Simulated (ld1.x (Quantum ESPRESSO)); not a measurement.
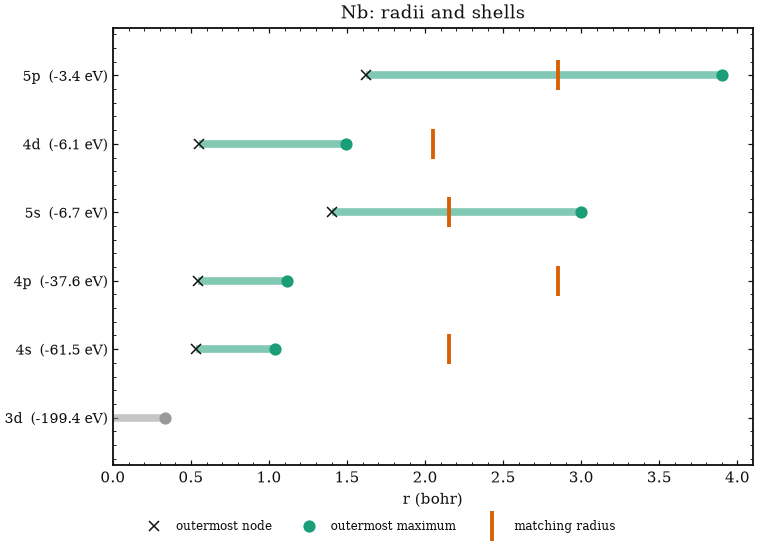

Outer shells of the all-electron reference atom: each bar runs from the outermost node (or the nucleus) to the outermost maximum of u(r); the tick is the radius chosen for the pseudo-wave. Shells without a tick have no pseudo-wave of their own. Levels, nodes and maxima are from ld1.x, scalar-relativistic.

- Radii against the shells: 4s: 2.15 bohr, outside the maximum; 4p: 2.85 bohr, outside the maximum; 5s: 2.15 bohr, between node and maximum; 4d: 2.05 bohr, outside the maximum; 5p: 2.85 bohr, between node and maximum. No test for ghost states or cutoffs was run on this potential, so its soundness isn't shown.

## Run report: Nb, pseudopotential generation (part 1 of 2)

System: niobium (Nb, Z = 41), core [Ar] 3d10, reference valence 4s2 4p6 4d4 5s0.5 5p0 (an ion of charge +0.5), valence charge 13.
Method: PAW potential, PW91, fully relativistic, made with ld1.x (Quantum ESPRESSO) 7.5.

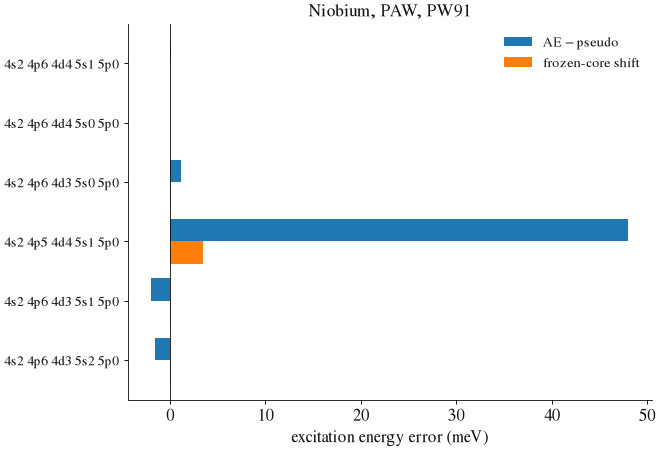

Errors, all-electron minus pseudo, of the energies of valence configurations relative to the unpolarised reference 4s2 4p6 4d4 5s0.5 5p0. The frozen-core shift is the all-electron excitation energy with the core held at its reference shape less the relaxed one. Not all tests gave a result: 1 of 7 tests not solved.

- Worst configuration: 4s2 4p5 4d4 5s1 5p0 (charge +1): the error is +48 meV on an all-electron energy of +37.18 eV relative to the reference, or 0.13 %.
- Configurations within 10 meV and within 50 meV: 5 and 6 of 6.
- Frozen-core shift where the error is largest: +3.5 meV, beside an error of +48 meV. Freezing the core raises the excitation energy, so by itself it would give an error of -3.5 meV; the rest, +51 meV, comes from the pseudisation.
- Errors in meV: 4s2 4p6 4d4 5s1 5p0: +0.1; 4s2 4p6 4d4 5s0 5p0: 0.0; 4s2 4p6 4d3 5s0 5p0: +1.1; 4s2 4p5 4d4 5s1 5p0: +48; 4s2 4p6 4d3 5s1 5p0: -2.0; 4s2 4p6 4d3 5s2 5p0: -1.6.

Input and output of the run follow.

The input:
```
 &input
   title='Nb', zed=41., rel=2, dft='PW91', iswitch=3,
   config='[Kr] 4d4 5s0.5 5p0', rel_dist='average',
   nld=5, rlderiv=3.10, eminld=-7.0, emaxld=5.0, deld=0.02
 /
 &inputp
   pseudotype=3, lpaw=.true., tm=.true., lloc=-1, rcloc=2.65,
   nlcc=.true.,
   which_augfun='BESSEL', rmatch_augfun=1.45,
   file_pseudopw='Nb.UPF', file_wfcaegen='ae.wfc', file_wfcncgen='nc.wfc', file_beta='beta', file_chi='chi', file_wfcusgen='us.wfc'
 /
6
4S  1  0   2.00   0.00  1.80  2.15  0.0
5S  2  0   0.50   0.00  1.80  2.15  0.0
4P  2  1   6.00   0.00  2.30  2.85  0.0
5P  3  1   0.00   0.00  2.30  2.85  0.0
4D  3  2   4.00   0.00  1.50  2.05  0.0
4D  3  2   0.00   2.50  1.50  2.05  0.0
 &test
   configts(1)='4s2 4p6 4d4 5s0.5 5p0'
 /
```

Input of the test run:
```
 &input
   title='Nb', zed=41., rel=2, dft='PW91', iswitch=2,
   config='[Kr] 4d4 5s0.5 5p0', rel_dist='average'
 /
 &test
   file_pseudo='Nb.UPF', nconf=8,
   configts(1)='4s2 4p6 4d4 5s0.5 5p0',
   configts(2)='4s2 4p6 4d4 5s1 5p0',
   configts(3)='4s2 4p6 4d4 5s0 5p0',
   configts(4)='4s2 4p6 4d3 5s0 5p0',
   configts(5)='4s2 4p5 4d4 5s1 5p0',
   configts(6)='4s2 4p6 4d3 5s1 5p0',
   configts(7)='4s2 4p6 4d3 5s1 5p1',
   configts(8)='4s2 4p6 4d3 5s2 5p0'
 /
```

Run as:
```bash
ld1.x < Nb.in > Nb.out
```

The program's output:
```
     Program LD1 v.7.5
     --------------------------- All-electron run ----------------------------

     Nb
     dirac relativistic calculation

     atomic number is 41.00
     dft =PW91   lsd =0 sic =0 latt =0  beta=0.20 tr2=1.0E-14
     Exchange-correlation= PW91
                           (   1   4   2   2   0   0   0)
     mesh =1227 r(mesh) = 100.62774 a.u. xmin = -7.00 dx = 0.01250
     1 Ry =  13.60569312 eV, c = 137.03599908

     n l j   nl                  e(Ry)          e(Ha)          e(eV)
     Spin orbit split results
     1 0 0.5 1S 1( 2.00)     -1382.1973      -691.0986    -18805.7522
     2 0 0.5 2S 1( 2.00)      -193.4924       -96.7462     -2632.5978
     2 1 0.5 2P 1( 2.00)      -177.6080       -88.8040     -2416.4804
     2 1 1.5 2P 1( 4.00)      -170.5646       -85.2823     -2320.6498
     3 0 0.5 3S 1( 2.00)       -32.4664       -16.2332      -441.7280
     3 1 0.5 3P 1( 2.00)       -26.4848       -13.2424      -360.3434
     3 1 1.5 3P 1( 4.00)       -25.3438       -12.6719      -344.8205
     4 0 0.5 4S 1( 2.00)        -4.5178        -2.2589       -61.4675
     4 1 0.5 4P 1( 2.00)        -2.8703        -1.4352       -39.0528
     4 1 1.5 4P 1( 4.00)        -2.7159        -1.3580       -36.9519
     3 2 1.5 3D 1( 4.00)       -14.7757        -7.3878      -201.0333
     3 2 2.5 3D 1( 6.00)       -14.5633        -7.2816      -198.1438
     4 2 1.5 4D 1( 1.60)        -0.4542        -0.2271        -6.1794
     4 2 2.5 4D 1( 2.40)        -0.4424        -0.2212        -6.0185
     5 0 0.5 5S 1( 0.50)        -0.4892        -0.2446        -6.6564
     5 1 0.5 5P 1( 0.00)        -0.2537        -0.1269        -3.4524
     5 1 1.5 5P 1( 0.00)        -0.2449        -0.1224        -3.3315
     Averaged results
     1 0     1S 1( 2.00)     -1382.1973      -691.0986    -18805.7522
     2 0     2S 1( 2.00)      -193.4924       -96.7462     -2632.5978
     2 1     2P 1( 6.00)      -172.9124       -86.4562     -2352.5933
     3 0     3S 1( 2.00)       -32.4664       -16.2332      -441.7280
     3 1     3P 1( 6.00)       -25.7241       -12.8621      -349.9948
     4 0     4S 1( 2.00)        -4.5178        -2.2589       -61.4675
     4 1     4P 1( 6.00)        -2.7674        -1.3837       -37.6522
     3 2     3D 1(10.00)       -14.6482        -7.3241      -199.2996
     4 2     4D 1( 4.00)        -0.4471        -0.2235        -6.0829
     5 0     5S 1( 0.50)        -0.4892        -0.2446        -6.6564
     5 1     5P 1( 0.00)        -0.2478        -0.1239        -3.3718

     final scf error:  3.5E-15 reached in  35 iterations

     Etot =   -7641.394316 Ry,   -3820.697158 Ha, -103966.466097 eV

     Ekin =    7909.935154 Ry,    3954.967577 Ha,  107620.150326 eV
     Encl =  -18443.615708 Ry,   -9221.807854 Ha, -250938.175406 eV
     Eh   =    3131.307839 Ry,    1565.653920 Ha,   42603.613533 eV
     Exc  =    -239.021601 Ry,    -119.510800 Ha,   -3252.054550 eV

     normalization and overlap integrals

     s(1S/1S) =  1.000000  <r> =   0.0361  <r2> =    0.0018  r(max) =   0.0235
     s(2S/2S) =  1.000000  <r> =   0.1577  <r2> =    0.0294  r(max) =   0.1335
     s(2P/2P) =  1.000000  <r> =   0.1346  <r2> =    0.0222  r(max) =   0.1040
     s(2P/2P) =  1.000000  <r> =   0.1391  <r2> =    0.0236  r(max) =   0.1080
     s(3S/3S) =  1.000000  <r> =   0.4431  <r2> =    0.2251  r(max) =   0.3961
     s(3P/3P) =  1.000000  <r> =   0.4386  <r2> =    0.2243  r(max) =   0.3815
     s(3P/3P) =  1.000000  <r> =   0.4491  <r2> =    0.2350  r(max) =   0.3912
     s(4S/4S) =  1.000000  <r> =   1.1593  <r2> =    1.5255  r(max) =   1.0371
     s(4P/4P) =  1.000000  <r> =   1.2824  <r2> =    1.8899  r(max) =   1.1040
     s(4P/4P) =  1.000000  <r> =   1.3142  <r2> =    1.9854  r(max) =   1.1319
     s(3D/3D) =  1.000000  <r> =   0.4310  <r2> =    0.2241  r(max) =   0.3325
     s(3D/3D) =  1.000000  <r> =   0.4345  <r2> =    0.2276  r(max) =   0.3367
     s(4D/4D) =  1.000000  <r> =   2.1145  <r2> =    5.5855  r(max) =   1.4902
     s(4D/4D) =  1.000000  <r> =   2.1426  <r2> =    5.7410  r(max) =   1.5090
     s(5S/5S) =  1.000000  <r> =   3.5447  <r2> =   14.3532  r(max) =   3.0009
     s(5P/5P) =  1.000000  <r> =   4.7103  <r2> =   25.5073  r(max) =   3.8533
     s(5P/5P) =  1.000000  <r> =   4.8243  <r2> =   26.7179  r(max) =   3.9508

     ------------------------ End of All-electron run ------------------------

     --------------------- Generating PAW atomic setup --------------------

      Generating local potential from pseudized AE potential:
      Matching radius rcloc =   2.6500

      Local pseudo, rcloc= 2.682 Estimated cut-off energy=     3.33 Ry

      Computing core charge for nlcc:

       r > 0.76 : true rho core
       r < 0.76 : rho core = a sin(br)/r    a=  23.60  b=   3.57

      Integrated core pseudo-charge :   6.38

     Fully relativistic calculation: |psi|^2

     Wfc 4S LC norm =  0.99973918 SC norm =  0.00026081 missing  0.00000001
     Speed at rcutus      0.449 a.u.,  v/c =  0.003275,  (v/c)^2 = -0.00001073

     Wfc 5S LC norm =  0.99996936 SC norm =  0.00002861 missing  0.00000202
     Speed at rcutus      0.537 a.u.,  v/c =  0.003915,  (v/c)^2 =  0.00001533

     Wfc 4P LC norm =  0.99978488 SC norm =  0.00021510 missing  0.00000002
     Speed at rcutus      0.198 a.u.,  v/c =  0.001444,  (v/c)^2 = -0.00000208

     Wfc 4P LC norm =  0.99979375 SC norm =  0.00020619 missing  0.00000006
     Speed at rcutus      0.208 a.u.,  v/c =  0.001515,  (v/c)^2 = -0.00000229

     Wfc 5P LC norm =  0.99998321 SC norm =  0.00001650 missing  0.00000028
     Speed at rcutus      0.381 a.u.,  v/c =  0.002778,  (v/c)^2 =  0.00000772

     Wfc 5P LC norm =  0.99998399 SC norm =  0.00001303 missing  0.00000298
     Speed at rcutus      0.365 a.u.,  v/c =  0.002667,  (v/c)^2 =  0.00000711

     Wfc 4D LC norm =  0.99990955 SC norm =  0.00009043 missing  0.00000002
     Speed at rcutus      0.815 a.u.,  v/c =  0.005946,  (v/c)^2 =  0.00003536

     Wfc 4D LC norm =  0.99991158 SC norm =  0.00008636 missing  0.00000206
     Speed at rcutus      0.818 a.u.,  v/c =  0.005968,  (v/c)^2 =  0.00003562
      Wfc-us  4S rcutus= 2.141  Estimated cut-off energy=    12.35 Ry
      Wfc-us  5S rcutus= 2.141  Estimated cut-off energy=    25.32 Ry
      Wfc-us  4P rcutus= 2.819  Estimated cut-off energy=    11.29 Ry
      Wfc-us  4P rcutus= 2.819  Estimated cut-off energy=    11.24 Ry
      Wfc-us  5P rcutus= 2.819  Estimated cut-off energy=     8.76 Ry
      Wfc-us  5P rcutus= 2.819  Estimated cut-off energy=     8.69 Ry
      Wfc-us  4D rcutus= 2.037  Estimated cut-off energy=    27.45 Ry
      Wfc-us  4D rcutus= 2.037  Estimated cut-off energy=    27.42 Ry
      Wfc-us  4D rcutus= 2.037  Estimated cut-off energy=    48.97 Ry
      Wfc-us  4D rcutus= 2.037  Estimated cut-off energy=    48.77 Ry

     Required augmentation: BESSEL   radius:    1.450000
     Suggested rho cutoff for augmentation:  47.00 Ry

     Estimated PAW energy = -335.093756 Ryd

     The PAW screened D coefficients
    -1.76324     0.48253     0.00000     0.00000     0.00000     0.00000
     0.00000     0.00000     0.00000     0.00000
     0.48253    -0.04190     0.00000     0.00000     0.00000     0.00000
     0.00000     0.00000     0.00000     0.00000
     0.00000     0.00000    -2.62043     0.00000    -0.27560     0.00000
     0.00000     0.00000     0.00000     0.00000
     0.00000     0.00000     0.00000    -2.43378     0.00000    -0.27359
     0.00000     0.00000     0.00000     0.00000
     0.00000     0.00000    -0.27560     0.00000     0.07893     0.00000
     0.00000     0.00000     0.00000     0.00000
     0.00000     0.00000     0.00000    -0.27359     0.00000     0.06483
     0.00000     0.00000     0.00000     0.00000
     0.00000     0.00000     0.00000     0.00000     0.00000     0.00000
    -0.96631     0.00000    -0.98020     0.00000
     0.00000     0.00000     0.00000     0.00000     0.00000     0.00000
     0.00000    -0.93685     0.00000    -0.95168
     0.00000     0.00000     0.00000     0.00000     0.00000     0.00000
    -0.98020     0.00000    -2.17460     0.00000
     0.00000     0.00000     0.00000     0.00000     0.00000     0.00000
     0.00000    -0.95168     0.00000    -2.05861

     The PAW descreened D coefficients (US)
    -0.66308    -0.91353     0.00000     0.00000     0.00000     0.00000
     0.00000     0.00000     0.00000     0.00000
    -0.91353    -1.34127     0.00000     0.00000     0.00000     0.00000
     0.00000     0.00000     0.00000     0.00000
     0.00000     0.00000     3.48378     0.00000     1.09380     0.00000
     0.00000     0.00000     0.00000     0.00000
     0.00000     0.00000     0.00000     3.42653     0.00000     1.08566
     0.00000     0.00000     0.00000     0.00000
     0.00000     0.00000     1.09380     0.00000     0.13897     0.00000
     0.00000     0.00000     0.00000     0.00000
     0.00000     0.00000     0.00000     1.08566     0.00000     0.15917
     0.00000     0.00000     0.00000     0.00000
     0.00000     0.00000     0.00000     0.00000     0.00000     0.00000
    -0.15965     0.00000    -0.84514     0.00000
     0.00000     0.00000     0.00000     0.00000     0.00000     0.00000
     0.00000    -0.16968     0.00000    -0.80088
     0.00000     0.00000     0.00000     0.00000     0.00000     0.00000
    -0.84514     0.00000    -2.75303     0.00000
     0.00000     0.00000     0.00000     0.00000     0.00000     0.00000
     0.00000    -0.80088     0.00000    -2.56981

     ------------------- End of pseudopotential generation -------------------

     --------------------------- All-electron run ----------------------------

     Nb
     dirac relativistic calculation

     atomic number is 41.00
     dft = SLA  PW   GGX  GGC   lsd =0 sic =0 latt =0  beta=0.20 tr2=1.0E-14
     Exchange-correlation=  SLA  PW   GGX  GGC
                           (   1   4   2   2   0   0   0)
     mesh =1227 r(mesh) = 100.62774 a.u. xmin = -7.00 dx = 0.01250
     1 Ry =  13.60569312 eV, c = 137.03599908

     n l j   nl                  e(Ry)          e(Ha)          e(eV)
     Spin orbit split results
     1 0 0.5 1S 1( 2.00)     -1382.1973      -691.0986    -18805.7522
     2 0 0.5 2S 1( 2.00)      -193.4924       -96.7462     -2632.5978
     2 1 0.5 2P 1( 2.00)      -177.6080       -88.8040     -2416.4804
     2 1 1.5 2P 1( 4.00)      -170.5646       -85.2823     -2320.6498
     3 0 0.5 3S 1( 2.00)       -32.4664       -16.2332      -441.7280
     3 1 0.5 3P 1( 2.00)       -26.4848       -13.2424      -360.3434
     3 1 1.5 3P 1( 4.00)       -25.3438       -12.6719      -344.8205
     4 0 0.5 4S 1( 2.00)        -4.5178        -2.2589       -61.4675
     4 1 0.5 4P 1( 2.00)        -2.8703        -1.4352       -39.0528
     4 1 1.5 4P 1( 4.00)        -2.7159        -1.3580       -36.9519
     3 2 1.5 3D 1( 4.00)       -14.7757        -7.3878      -201.0333
     3 2 2.5 3D 1( 6.00)       -14.5633        -7.2816      -198.1438
     4 2 1.5 4D 1( 1.60)        -0.4542        -0.2271        -6.1794
     4 2 2.5 4D 1( 2.40)        -0.4424        -0.2212        -6.0185
     5 0 0.5 5S 1( 0.50)        -0.4892        -0.2446        -6.6564
     5 1 0.5 5P 1( 0.00)        -0.2537        -0.1269        -3.4524
     5 1 1.5 5P 1( 0.00)        -0.2449        -0.1224        -3.3315
     Averaged results
     1 0     1S 1( 2.00)     -1382.1973      -691.0986    -18805.7522
     2 0     2S 1( 2.00)      -193.4924       -96.7462     -2632.5978
     2 1     2P 1( 6.00)      -172.9124       -86.4562     -2352.5933
     3 0     3S 1( 2.00)       -32.4664       -16.2332      -441.7280
     3 1     3P 1( 6.00)       -25.7241       -12.8621      -349.9948
     4 0     4S 1( 2.00)        -4.5178        -2.2589       -61.4675
     4 1     4P 1( 6.00)        -2.7674        -1.3837       -37.6522
     3 2     3D 1(10.00)       -14.6482        -7.3241      -199.2996
     4 2     4D 1( 4.00)        -0.4471        -0.2235        -6.0829
     5 0     5S 1( 0.50)        -0.4892        -0.2446        -6.6564
     5 1     5P 1( 0.00)        -0.2478        -0.1239        -3.3718

     final scf error:  3.5E-15 reached in  35 iterations

     Etot =   -7641.394316 Ry,   -3820.697158 Ha, -103966.466097 eV

     Ekin =    7909.935154 Ry,    3954.967577 Ha,  107620.150326 eV
     Encl =  -18443.615708 Ry,   -9221.807854 Ha, -250938.175406 eV
     Eh   =    3131.307839 Ry,    1565.653920 Ha,   42603.613533 eV
     Exc  =    -239.021601 Ry,    -119.510800 Ha,   -3252.054550 eV

     normalization and overlap integrals

     s(1S/1S) =  1.000000  <r> =   0.0361  <r2> =    0.0018  r(max) =   0.0235
     s(2S/2S) =  1.000000  <r> =   0.1577  <r2> =    0.0294  r(max) =   0.1335
     s(2P/2P) =  1.000000  <r> =   0.1346  <r2> =    0.0222  r(max) =   0.1040
     s(2P/2P) =  1.000000  <r> =   0.1391  <r2> =    0.0236  r(max) =   0.1080
     s(3S/3S) =  1.000000  <r> =   0.4431  <r2> =    0.2251  r(max) =   0.3961
     s(3P/3P) =  1.000000  <r> =   0.4386  <r2> =    0.2243  r(max) =   0.3815
     s(3P/3P) =  1.000000  <r> =   0.4491  <r2> =    0.2350  r(max) =   0.3912
     s(4S/4S) =  1.000000  <r> =   1.1593  <r2> =    1.5255  r(max) =   1.0371
     s(4P/4P) =  1.000000  <r> =   1.2824  <r2> =    1.8899  r(max) =   1.1040
     s(4P/4P) =  1.000000  <r> =   1.3142  <r2> =    1.9854  r(max) =   1.1319
     s(3D/3D) =  1.000000  <r> =   0.4310  <r2> =    0.2241  r(max) =   0.3325
     s(3D/3D) =  1.000000  <r> =   0.4345  <r2> =    0.2276  r(max) =   0.3367
     s(4D/4D) =  1.000000  <r> =   2.1145  <r2> =    5.5855  r(max) =   1.4902
     s(4D/4D) =  1.000000  <r> =   2.1426  <r2> =    5.7410  r(max) =   1.5090
     s(5S/5S) =  1.000000  <r> =   3.5447  <r2> =   14.3532  r(max) =   3.0009
     s(5P/5P) =  1.000000  <r> =   4.7103  <r2> =   25.5073  r(max) =   3.8533
     s(5P/5P) =  1.000000  <r> =   4.8243  <r2> =   26.7179  r(max) =   3.9508

     ------------------------ End of All-electron run ------------------------

     Computing logarithmic derivative in   3.09627

       Warning: n=3, l=1 expected 1 nodes, found 0
       Setting wfc to zero for this iteration
       (This warning will only be printed once per wavefunction)

       Zero norm: self consistency problem; state:  7 (l=  1, j=0.5)
     Computing logarithmic derivative in   3.09627
     Computing the partial wave expansion
     R is outside the sphere for l=    0 j= 0.50
     R is outside the sphere for l=    0 j= 0.50
     R is outside the sphere for l=    1 j= 0.50
     R is outside the sphere for l=    1 j= 0.50
     R is outside the sphere for l=    1 j= 1.50
     R is outside the sphere for l=    1 j= 1.50
     R is outside the sphere for l=    2 j= 1.50
     R is outside the sphere for l=    2 j= 1.50
     R is outside the sphere for l=    2 j= 2.50
     R is outside the sphere for l=    2 j= 2.50

     ---------------------- Testing the pseudopotential ----------------------

     Nb
     dirac relativistic calculation

     atomic number is 41.00   valence charge is 13.00
     dft = SLA  PW   GGX  GGC   lsd =0 sic =0 latt =0  beta=0.20 tr2=1.0E-14
     mesh =1227 r(mesh) = 100.62774 xmin = -7.00 dx = 0.01250

     n l  j  nl             e AE (Ry)       e PS (Ry)    De AE-PS (Ry)
     1 0 0.5 4S   1( 2.00)       -4.51778       -4.51778        0.00000
     2 1 0.5 4P   1( 2.00)       -2.87033       -2.87033        0.00000
     2 1 1.5 4P   1( 4.00)       -2.71591       -2.71591        0.00000
     3 2 1.5 4D   1( 1.60)       -0.45418       -0.45418        0.00000
     3 2 2.5 4D   1( 2.40)       -0.44235       -0.44235        0.00000
     2 0 0.5 5S   1( 0.50)       -0.48924       -0.48924        0.00000
     3 1 0.5 5P   1( 0.00)       -0.25375       -0.25375        0.00000
     3 1 1.5 5P   1( 0.00)       -0.24486       -0.24486       -0.00000

     eps = 4.4E-15  iter =  4

     Etot =   -7641.394316 Ry,   -3820.697158 Ha, -103966.466097 eV
     Etotps =  -335.093754 Ry,    -167.546877 Ha,   -4559.182784 eV

     Ekin =     164.310708 Ry,      82.155354 Ha,    2235.561065 eV
     Encl =    -350.349049 Ry,    -175.174525 Ha,   -4766.741653 eV
     Ehrt =      89.966193 Ry,      44.983097 Ha,    1224.052415 eV
     Ecxc =    -239.021605 Ry,    -119.510803 Ha,   -3252.054612 eV
     (Ecc =     -14.515580 Ry,      -7.257790 Ha,    -197.494528 eV)

     ---------------------- End of pseudopotential test ----------------------
```

(Continued in part 2.) Outcome of the run: generated; ld1.x warns of wrong node counts.

Time and hardware: the calculation behind this took 7.6 s on one thread (processor not recorded).
